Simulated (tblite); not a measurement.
# Run report: CH6FSi2 (charge −1), geometry relaxation

System: CH6FSi2, charge −1.
Method: GFN1-xTB, R-SCC (tblite 0.8.0).

The geometry comes from this level: GFN2-xTB.

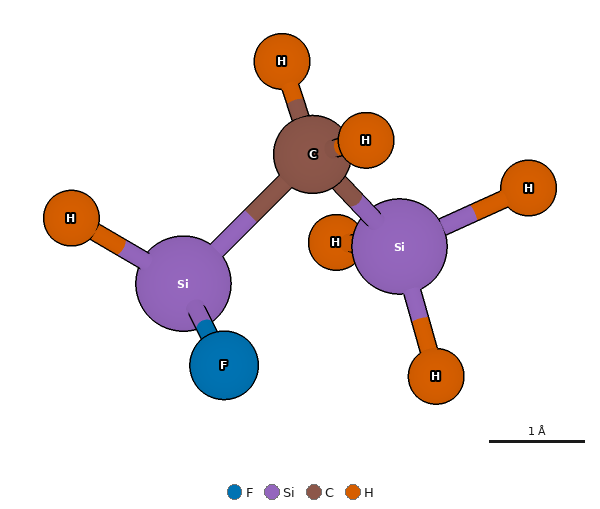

The input geometry (ball-and-stick view, seen at a tilt). Bond lengths as drawn: C–H 1.09 Å, C–Si 1.87 to 1.92 Å, F–Si 1.71 Å and H–Si 1.47 to 1.53 Å.

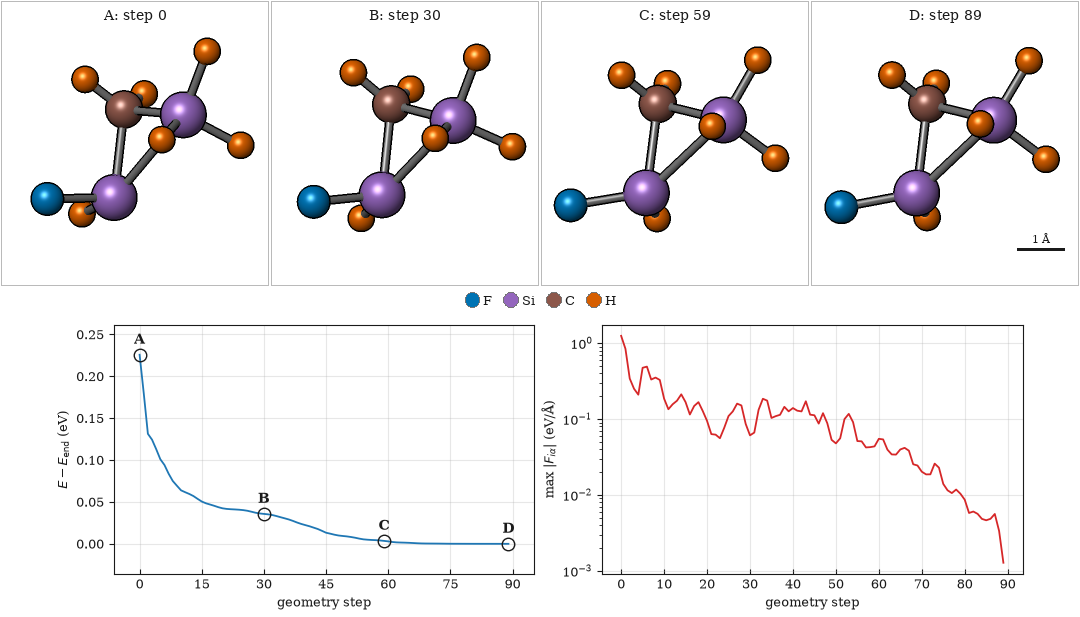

Frames of the relaxation (ball-and-stick view, seen at a tilt) above the curves, on which the letters mark them (steps are counted from 0).

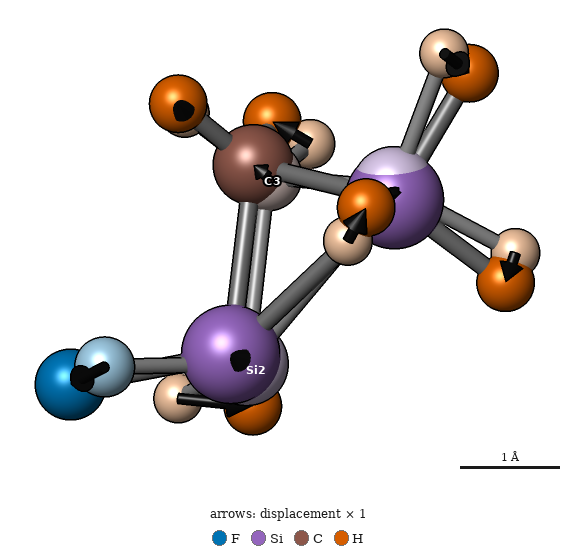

Start (faint) and end (solid) with the displacements as black arrows, at true length (ball-and-stick view, seen at a tilt). The two geometries are laid on each other by the best rigid fit. After 89 geometry steps the energy has fallen by 0.226 eV. Largest force component: 1.2 eV/Å at the start, 0.0013 eV/Å at the end. The largest move after the best rigid fit is that of H5, 0.79 Å. By element the largest moves are H 0.79 Å, F 0.72 Å, Si 0.32 Å, C 0.20 Å. Among the contacts that change: Si2–Si4 2.626 → 2.472 Å, C3–Si4 1.869 → 1.937 Å, Si2–C3 1.924 → 1.970 Å, F1–Si2 1.706 → 1.659 Å. Among the angles that change: F1–Si2–Si4 104.6° → 140.3°, Si4–Si2–H5 144.4° → 117.9°, Si2–Si4–H9 88.4° → 101.3°. (Atoms are counted from 1 in the order of the input.)

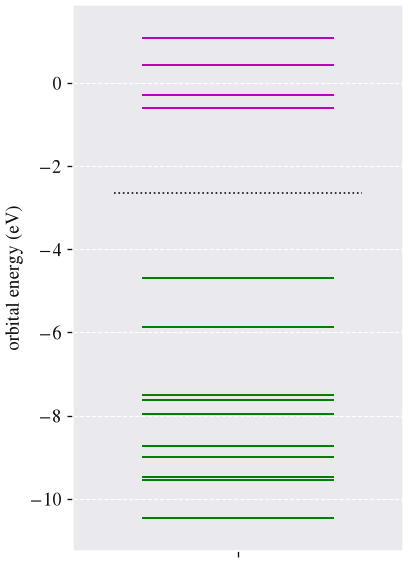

Orbital energies near the frontier; the dotted line parts filled from empty levels, and levels within 0.02 eV of each other stand side by side. Highest filled −4.70 eV, lowest empty −0.59 eV, 4.11 eV apart.

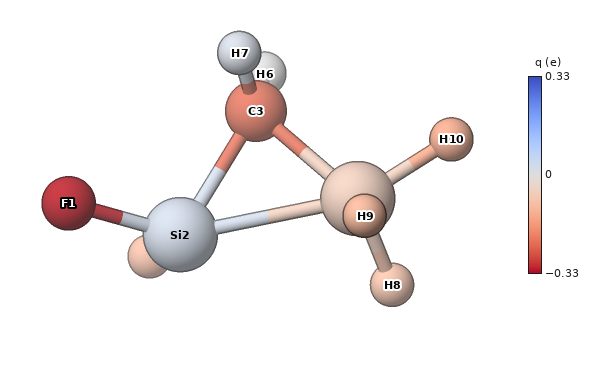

Mulliken charges, as the colour of each atom (ball-and-stick view, seen at a tilt; atoms are numbered from 1 in the order of the input). By element: F −0.31, Si −0.06 to +0.03, C −0.23 and H −0.14 to +0.02 e.

The input and output of the run follow.

Input (calc.py)
```python
"""GFN1-xTB geometry optimisation"""
import json
import numpy as np
from tblite.interface import Calculator
from tblite.interface import symbols_to_numbers
from scipy.optimize import minimize

symbols = list(map(str, np.loadtxt("geom.xyz", skiprows=2, usecols=0, dtype=str, ndmin=1)))
numbers = np.array(symbols_to_numbers(symbols))
positions = np.loadtxt("geom.xyz", skiprows=2, usecols=(1, 2, 3), ndmin=2) / 0.52917721

calculator = Calculator("GFN1-xTB", numbers, positions, charge=-1, uhf=0)
calculator.set("verbosity", 0)
calculator.set("accuracy", 0.01)
last, frames, energies, grads = [None], [], [], []

def fun(x):
    calculator.update(x.reshape(-1, 3))
    last[0] = calculator.singlepoint(last[0])
    return float(last[0].get('energy')), last[0].get('gradient').ravel()

def show(x):
    e, g = fun(x)
    frames.append(x.reshape(-1, 3).tolist())
    energies.append(e)
    grads.append(g.reshape(-1, 3).tolist())
    print(f"{len(energies) - 1:4d} {e:16.9f} {np.abs(g).max():12.3e} {np.linalg.norm(g):12.3e}")

print("step      energy/Eh       max grad     grad norm")
show(positions.ravel())
opt = minimize(fun, positions.ravel(), jac=True, method="BFGS", callback=show, options={"gtol": 3e-05, "maxiter": 500})
print("converged:", opt.success, "-", opt.message)
fun(opt.x)
wfn = last[0]
final = opt.x.reshape(-1, 3)
print("final geometry (angstrom)")
for s, p in zip(symbols, final * 0.529177210903):
    print(f"{s:<2} {p[0]:12.6f} {p[1]:12.6f} {p[2]:12.6f}")
print(f"Total energy: {wfn.get('energy') * 2625.4996:.8f} kJ/mol")
eps = np.atleast_2d(wfn.get("orbital-energies")) * 27.211386
occ = np.atleast_2d(wfn.get("orbital-occupations"))
filled = occ.sum(axis=0) if eps.shape[0] == 1 else occ[0]
homo = np.nonzero(filled > 0.5)[0].max()
print("  MO   occupation   energy/eV")
for i in range(max(0, homo - 4), min(eps.shape[1], homo + 5)):
    print(f"{i + 1:4d} {filled[i]:10.4f} {eps[0, i]:12.4f}")
mu = wfn.get("dipole") * 2.541746
print(f"|mu|: {np.linalg.norm(mu):.4f} D, components " + " ".join(f"{c:.4f}" for c in mu))
q = wfn.get("charges")
print("Charges:", " ".join(f"{s}{i + 1}={c:+.4f}" for i, (s, c) in enumerate(zip(symbols, q))))
out = {k: np.asarray(wfn.get(k)).tolist() for k in ("energy", "gradient", "charges", "dipole", "orbital-energies", "orbital-occupations")}
out.update(symbols=symbols, positions=(positions * 0.529177210903).tolist(), final=final.tolist(), frames=frames, step_energies=energies, grads=grads, success=bool(opt.success))
json.dump(out, open("results.json", "w"))
```

File geom.xyz
```
10
start geometry
F     -2.167010     1.169060    -0.153950
Si    -1.048230     0.281260    -1.086110
C      0.548440     0.671300    -0.086720
Si     0.391820    -1.027490     0.676910
H     -1.001520     1.319400    -2.193280
H      1.452570     0.765210    -0.693560
H      0.534920     1.491070     0.635240
H      0.677390    -2.111480    -0.276300
H     -0.839230    -1.284800     1.429560
H      1.450860    -1.273530     1.748210
```

Run as:
```bash
python calc.py
```

The program's output
```
step      energy/Eh       max grad     grad norm
   0    -14.454367211    2.427e-02    4.501e-02
   1    -14.456052726    1.640e-02    3.097e-02
   2    -14.457836428    6.647e-03    1.588e-02
   3    -14.458093972    4.878e-03    1.408e-02
   4    -14.458507641    4.075e-03    1.183e-02
   5    -14.458951808    9.211e-03    1.417e-02
   6    -14.459204640    9.545e-03    1.439e-02
   7    -14.459585420    6.450e-03    1.271e-02
   8    -14.459905289    6.846e-03    1.195e-02
   9    -14.460114424    6.370e-03    1.098e-02
  10    -14.460316606    3.612e-03    8.113e-03
  11    -14.460399067    2.621e-03    6.424e-03
  12    -14.460476680    3.049e-03    6.547e-03
  13    -14.460569044    3.391e-03    7.919e-03
  14    -14.460691625    4.116e-03    8.787e-03
  15    -14.460807788    3.252e-03    7.562e-03
  16    -14.460884993    2.232e-03    5.705e-03
  17    -14.460939182    2.890e-03    5.407e-03
  18    -14.460994849    3.249e-03    5.974e-03
  19    -14.461056010    2.483e-03    5.817e-03
  20    -14.461105012    1.840e-03    4.381e-03
  21    -14.461131715    1.232e-03    3.036e-03
  22    -14.461145670    1.212e-03    2.506e-03
  23    -14.461155338    1.087e-03    2.399e-03
  24    -14.461167024    1.491e-03    2.676e-03
  25    -14.461184840    2.128e-03    3.521e-03
  26    -14.461213014    2.454e-03    4.633e-03
  27    -14.461255613    3.105e-03    5.374e-03
  28    -14.461300451    2.940e-03    4.783e-03
  29    -14.461331282    1.678e-03    3.463e-03
  30    -14.461351127    1.187e-03    3.113e-03
  31    -14.461369920    1.291e-03    3.689e-03
  32    -14.461399441    2.572e-03    4.612e-03
  33    -14.461444077    3.598e-03    5.293e-03
  34    -14.461495229    3.403e-03    5.205e-03
  35    -14.461544180    2.011e-03    5.075e-03
  36    -14.461595106    2.124e-03    5.610e-03
  37    -14.461658487    2.214e-03    6.301e-03
  38    -14.461729124    2.819e-03    6.236e-03
  39    -14.461791100    2.458e-03    5.462e-03
  40    -14.461842959    2.715e-03    5.110e-03
  41    -14.461893213    2.508e-03    5.802e-03
  42    -14.461953566    2.452e-03    5.980e-03
  43    -14.462013953    3.336e-03    8.358e-03
  44    -14.462094030    2.224e-03    5.255e-03
  45    -14.462177212    2.182e-03    4.763e-03
  46    -14.462218102    1.694e-03    4.487e-03
  47    -14.462263110    2.325e-03    5.004e-03
  48    -14.462298322    1.711e-03    4.353e-03
  49    -14.462319258    1.035e-03    3.252e-03
  50    -14.462337996    9.303e-04    2.834e-03
  51    -14.462364260    1.085e-03    3.378e-03
  52    -14.462396117    1.941e-03    4.291e-03
  53    -14.462435008    2.278e-03    4.420e-03
  54    -14.462467125    1.771e-03    3.434e-03
  55    -14.462483306    9.979e-04    2.888e-03
  56    -14.462495099    9.895e-04    2.263e-03
  57    -14.462503208    8.225e-04    2.056e-03
  58    -14.462516228    8.299e-04    1.979e-03
  59    -14.462535375    8.494e-04    2.387e-03
  60    -14.462556582    1.068e-03    2.794e-03
  61    -14.462583728    1.049e-03    2.724e-03
  62    -14.462599811    7.693e-04    2.082e-03
  63    -14.462607469    6.651e-04    1.638e-03
  64    -14.462612599    6.620e-04    1.553e-03
  65    -14.462619557    7.732e-04    1.683e-03
  66    -14.462629041    8.122e-04    1.919e-03
  67    -14.462639139    7.453e-04    1.799e-03
  68    -14.462646342    4.935e-04    1.393e-03
  69    -14.462649847    4.755e-04    9.357e-04
  70    -14.462651383    3.939e-04    7.604e-04
  71    -14.462652507    3.631e-04    7.590e-04
  72    -14.462653931    3.637e-04    8.504e-04
  73    -14.462656008    5.036e-04    9.833e-04
  74    -14.462658474    4.447e-04    9.421e-04
  75    -14.462660273    2.719e-04    6.643e-04
  76    -14.462661046    2.240e-04    4.545e-04
  77    -14.462661394    2.059e-04    4.182e-04
  78    -14.462661794    2.293e-04    4.350e-04
  79    -14.462662349    2.019e-04    4.456e-04
  80    -14.462662880    1.684e-04    3.827e-04
  81    -14.462663212    1.126e-04    2.869e-04
  82    -14.462663378    1.177e-04    2.360e-04
  83    -14.462663487    1.096e-04    2.188e-04
  84    -14.462663593    9.410e-05    2.212e-04
  85    -14.462663721    9.023e-05    2.413e-04
  86    -14.462663881    9.435e-05    2.564e-04
  87    -14.462664040    1.093e-04    2.180e-04
  88    -14.462664131    6.538e-05    1.251e-04
  89    -14.462664156    2.490e-05    6.851e-05
converged: True - Optimization terminated successfully.
final geometry (angstrom)
F     -2.162656     1.679424    -0.656858
Si    -1.175240     0.353265    -0.794107
C      0.542179     0.798942     0.062867
Si     0.321209    -1.054414     0.580195
H     -0.822687     0.557016    -2.210765
H      1.434077     1.143624    -0.472709
H      0.436678     1.443069     0.947933
H      0.360945    -2.131683    -0.400751
H     -0.550851    -1.393562     1.694371
H      1.616355    -1.395679     1.249826
Total energy: -37971.71895704 kJ/mol
  MO   occupation   energy/eV
   9     2.0000      -7.9540
  10     2.0000      -7.6342
  11     2.0000      -7.4953
  12     2.0000      -5.8611
  13     2.0000      -4.6962
  14     0.0000      -0.5931
  15     0.0000      -0.2924
  16     0.0000       0.4185
  17     0.0000       1.0748
|mu|: 2.8789 D, components 2.7354 0.4901 0.7520
Charges: F1=-0.3107 Si2=+0.0285 C3=-0.2294 Si4=-0.0551 H5=-0.1181 H6=+0.0019 H7=+0.0200 H8=-0.0975 H9=-0.0996 H10=-0.1401
```

Trajectory as extended XYZ (Å, eV, eV/Å), 11 of the 90 frames kept, from step=0 to step=89
```
10
Properties=species:S:1:pos:R:3:forces:R:3 step=0 energy=-393.32337
F    -2.1670    1.1691   -0.1540    0.4506  -0.3532  -0.4535
Si   -1.0482    0.2813   -1.0861   -1.2481   0.4233  -0.1437
C     0.5484    0.6713   -0.0867    0.7720   0.4657   0.4982
Si    0.3918   -1.0275    0.6769   -0.1849  -0.9123   0.0333
H    -1.0015    1.3194   -2.1933    0.0541  -0.3619   0.3752
H     1.4526    0.7652   -0.6936    0.1929   0.1896  -0.0672
H     0.5349    1.4911    0.6352    0.0670   0.3457  -0.0791
H     0.6774   -2.1115   -0.2763    0.0192   0.1140   0.3726
H    -0.8392   -1.2848    1.4296    0.3049  -0.0289  -0.0823
H     1.4509   -1.2735    1.7482   -0.4275   0.1180  -0.4535
10
Properties=species:S:1:pos:R:3:forces:R:3 step=9 energy=-393.47976
F    -2.1859    1.1742   -0.1835    0.0614  -0.1201  -0.0681
Si   -1.0853    0.2671   -1.0363    0.0567   0.3276   0.1107
C     0.6030    0.7142   -0.0571   -0.1330  -0.1010  -0.0715
Si    0.3412   -1.0435    0.6174   -0.0331  -0.0625   0.0116
H    -0.9878    1.2526   -2.1436   -0.0502  -0.2003  -0.0476
H     1.4947    0.8256   -0.6800    0.1111   0.0219  -0.0918
H     0.5769    1.5704    0.6152    0.0207   0.1343   0.1880
H     0.6914   -2.1656   -0.2383   -0.0642   0.0183  -0.0362
H    -0.8209   -1.3222    1.4404   -0.0407  -0.0317  -0.0217
H     1.3728   -1.2728    1.6659    0.0713   0.0135   0.0267
10
Properties=species:S:1:pos:R:3:forces:R:3 step=18 energy=-393.50372
F    -2.2030    1.1731   -0.1894    0.0663   0.0221  -0.0633
Si   -1.0554    0.2955   -0.9920   -0.0443   0.0285  -0.0488
C     0.6227    0.7550   -0.0373   -0.1671  -0.1121  -0.0485
Si    0.3162   -1.0431    0.5984   -0.0016   0.0509  -0.0025
H    -1.0115    1.1656   -2.1945   -0.0192  -0.0805   0.0709
H     1.5096    0.8531   -0.6746    0.0524   0.0338   0.0289
H     0.6224    1.5933    0.6633    0.0709   0.0384   0.0899
H     0.6601   -2.1752   -0.2502   -0.0013   0.0212  -0.0108
H    -0.8331   -1.3540    1.4379    0.0510   0.0074   0.0029
H     1.3720   -1.2634    1.6385   -0.0070  -0.0098  -0.0187
10
Properties=species:S:1:pos:R:3:forces:R:3 step=27 energy=-393.51081
F    -2.2037    1.2189   -0.2229    0.0263   0.0022  -0.0307
Si   -1.0613    0.2966   -0.9807   -0.0490   0.0069   0.1146
C     0.6135    0.7689   -0.0284   -0.0820  -0.1597   0.0031
Si    0.3102   -1.0410    0.5895   -0.0145  -0.0087   0.0046
H    -1.0272    1.1026   -2.2124    0.0388   0.0267  -0.0724
H     1.5097    0.8667   -0.6511    0.0582   0.0470  -0.0359
H     0.6425    1.5778    0.7065   -0.0225   0.0706   0.0272
H     0.6545   -2.1674   -0.2712   -0.0145   0.0340   0.0308
H    -0.8192   -1.3602    1.4551    0.0499  -0.0032  -0.0169
H     1.3811   -1.2629    1.6157    0.0093  -0.0157  -0.0243
10
Properties=species:S:1:pos:R:3:forces:R:3 step=36 energy=-393.52005
F    -2.2171    1.3658   -0.3005    0.1092  -0.0318  -0.0543
Si   -1.1027    0.3162   -0.9313   -0.0323  -0.0862   0.0470
C     0.5969    0.7605   -0.0117   -0.0436   0.0069  -0.0186
Si    0.3093   -1.0510    0.5916    0.0113   0.0326   0.0010
H    -0.9893    0.9751   -2.2492    0.0263   0.0253   0.0380
H     1.4974    0.9217   -0.6124    0.0607   0.0006  -0.0994
H     0.6019    1.5427    0.7506   -0.0670   0.0984   0.1092
H     0.6368   -2.1485   -0.3044   -0.0806  -0.0268  -0.0437
H    -0.7652   -1.3867    1.5119   -0.0087  -0.0251   0.0142
H     1.4320   -1.2957    1.5554    0.0247   0.0061   0.0065
10
Properties=species:S:1:pos:R:3:forces:R:3 step=44 energy=-393.53363
F    -2.1785    1.5197   -0.4105    0.0474  -0.0800  -0.0435
Si   -1.1351    0.3140   -0.8722   -0.0582   0.1143  -0.0311
C     0.5756    0.7714    0.0140    0.0174   0.0840  -0.0107
Si    0.3152   -1.0506    0.5999    0.0821  -0.0453  -0.0356
H    -0.9197    0.8127   -2.2490   -0.0074  -0.0269   0.0585
H     1.4664    1.0029   -0.5864   -0.0349  -0.0138   0.0805
H     0.5202    1.5285    0.8093    0.0114  -0.0621  -0.0433
H     0.5430   -2.1294   -0.3519   -0.0086  -0.0028  -0.0025
H    -0.6898   -1.4370    1.5732   -0.0562   0.0234   0.0651
H     1.5028   -1.3322    1.4736    0.0071   0.0092  -0.0373
10
Properties=species:S:1:pos:R:3:forces:R:3 step=53 energy=-393.54291
F    -2.1340    1.6901   -0.6010   -0.0539  -0.0111   0.0022
Si   -1.1801    0.3484   -0.7923    0.0304   0.0206  -0.0573
C     0.5478    0.7900    0.0489   -0.0392   0.0077   0.0117
Si    0.3121   -1.0495    0.5945    0.1171  -0.0894  -0.0749
H    -0.8711    0.5743   -2.2179    0.0084  -0.0035   0.0215
H     1.4406    1.0979   -0.5045    0.0403   0.0163  -0.0120
H     0.4537    1.4723    0.9046    0.0022   0.0066   0.0201
H     0.4410   -2.1010   -0.4117   -0.0554   0.0421   0.0386
H    -0.5931   -1.4562    1.6545   -0.0364   0.0161   0.0607
H     1.5831   -1.3662    1.3250   -0.0135  -0.0055  -0.0104
10
Properties=species:S:1:pos:R:3:forces:R:3 step=62 energy=-393.54739
F    -2.1598    1.6875   -0.6557    0.0128  -0.0017   0.0127
Si   -1.1807    0.3536   -0.7825    0.0121   0.0112  -0.0277
C     0.5485    0.7965    0.0599   -0.0242   0.0226   0.0250
Si    0.3235   -1.0516    0.5870   -0.0396   0.0085  -0.0274
H    -0.8408    0.5409   -2.2039    0.0093   0.0027  -0.0146
H     1.4462    1.1309   -0.4724   -0.0069  -0.0006  -0.0350
H     0.4429    1.4561    0.9333   -0.0078  -0.0146   0.0219
H     0.3729   -2.1050   -0.4195    0.0237  -0.0089   0.0299
H    -0.5613   -1.4188    1.6811    0.0006   0.0028   0.0312
H     1.6086   -1.3900    1.2727    0.0200  -0.0220  -0.0159
10
Properties=species:S:1:pos:R:3:forces:R:3 step=71 energy=-393.54882
F    -2.1617    1.6840   -0.6661   -0.0010   0.0107   0.0053
Si   -1.1774    0.3545   -0.7883   -0.0009  -0.0036  -0.0051
C     0.5423    0.8006    0.0654   -0.0047  -0.0089   0.0049
Si    0.3201   -1.0521    0.5837   -0.0040  -0.0044  -0.0119
H    -0.8234    0.5432   -2.2068    0.0011  -0.0008   0.0009
H     1.4353    1.1409   -0.4709    0.0027   0.0063  -0.0023
H     0.4369    1.4487    0.9473    0.0004   0.0015   0.0052
H     0.3608   -2.1158   -0.4116   -0.0021  -0.0160   0.0067
H    -0.5469   -1.4011    1.6989   -0.0101   0.0039  -0.0066
H     1.6142   -1.4027    1.2483    0.0187   0.0112   0.0029
10
Properties=species:S:1:pos:R:3:forces:R:3 step=80 energy=-393.54911
F    -2.1619    1.6813   -0.6601   -0.0022   0.0038   0.0007
Si   -1.1767    0.3532   -0.7925    0.0038  -0.0029   0.0018
C     0.5409    0.7991    0.0649   -0.0042   0.0028   0.0015
Si    0.3214   -1.0542    0.5806    0.0046   0.0030   0.0029
H    -0.8204    0.5525   -2.2086   -0.0021   0.0017  -0.0049
H     1.4324    1.1422   -0.4718    0.0087   0.0043  -0.0057
H     0.4366    1.4457    0.9484   -0.0031  -0.0063   0.0008
H     0.3597   -2.1284   -0.4035    0.0005  -0.0043  -0.0004
H    -0.5497   -1.3939    1.6949   -0.0018  -0.0027   0.0043
H     1.6177   -1.3975    1.2476   -0.0041   0.0007  -0.0010
10
Properties=species:S:1:pos:R:3:forces:R:3 step=89 energy=-393.54914
F    -2.1627    1.6794   -0.6569    0.0007   0.0003   0.0008
Si   -1.1752    0.3533   -0.7941    0.0004  -0.0004  -0.0003
C     0.5422    0.7989    0.0629   -0.0008   0.0009   0.0008
Si    0.3212   -1.0544    0.5802    0.0003  -0.0003   0.0000
H    -0.8227    0.5570   -2.2108   -0.0010  -0.0004  -0.0008
H     1.4341    1.1436   -0.4727    0.0012  -0.0003   0.0007
H     0.4367    1.4431    0.9479   -0.0013   0.0008  -0.0006
H     0.3609   -2.1317   -0.4007    0.0003  -0.0005  -0.0001
H    -0.5508   -1.3936    1.6944    0.0001   0.0008  -0.0002
H     1.6163   -1.3957    1.2498    0.0003  -0.0010  -0.0003
```

Summary

| quantity | value |
| --- | --- |
| outcome | converged |
| total energy | −14.462664 hartree |
| basis functions | 38 |
| largest force | 0.002 eV/Å |
| HOMO | −4.70 eV |
| LUMO | −0.59 eV |
| hardware | 1 thread of Intel Xeon @ 2.50GHz (Skylake/Cascade Lake), 189 GiB of memory available, shared host |
| wall time | 6.6 s (CPU time 3.4 s; the host was busy) |
| peak memory | 0.084 GiB |
